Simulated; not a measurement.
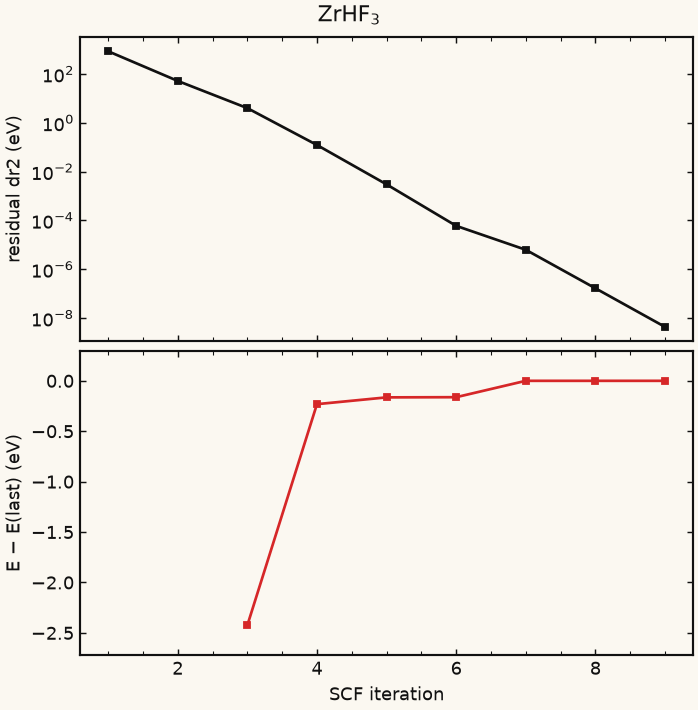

The plot shows the SCF iterations of a calculation: density residual dr2, Harris–Foulkes energy less its last value. The starting density is a sum of atomic densities corrected by a trained network. The first two energies lie far off the scale and aren't drawn.

ZrHF₃ (5 atoms in the cell), run with an electronic-structure code.

```
crystal:
  lattice:
    - [3.1611926367, 1.8251154198, 1.9412316975]
    - [-3.1611926367, 1.8251154198, 1.9412316975]
    - [0.0, -3.6502308396, 1.9412316975]
  atoms:
    - { symbol: Zr, position: [0.6127907908, 0.6127907908, 0.6127907908] }
    - { symbol: H, position: [0.9280155624, 0.9280155624, 0.9280155624] }
    - { symbol: F, position: [0.5226796194, 0.0727344379, 0.5226796194] }
    - { symbol: F, position: [0.5226796194, 0.5226796194, 0.0727344379] }
    - { symbol: F, position: [0.0727344379, 0.5226796194, 0.5226796194] }
basis:
  ecutwfc: 30
kpoints:
  mp_grid: { grid: [6, 6, 6] }
hamiltonian:
  xc: pbe
scf:
  occupations: { method: gaussian, width: 0.02 }
  max_iter: 60
output:
  forces: true
  eigenvalues: true
  stress: true
```

Launched with:
```bash
dft run input.yaml --threads 1 --pin off --max-ram 2560MiB --backend cpu --events-out ev --progress --plain --runs-dir out
```

Question: Did the calculation converge?

Answer: It converged, after 9 iterations. The residual falls at every step. From the first spectrum the program read the system as an insulator and chose the LDOS preconditioner.

Question: Read the residual at the first and at the last step drawn.

Answer: It starts near 900 and ends near 4 × 10⁻⁹ eV.

Question: Is anything amiss with this input?

Answer: The input holds a fault (a cutoff far too low). The SCF closed all the same, which doesn't make the results meaningful for the real system.

The run behind this (5 atoms in its input) took 2.9 s of wall time on one thread of Intel Xeon at 2.5 GHz (Skylake/Cascade Lake), with a peak memory of 0.27 GiB. The host was shared with other jobs. The program was a development build.
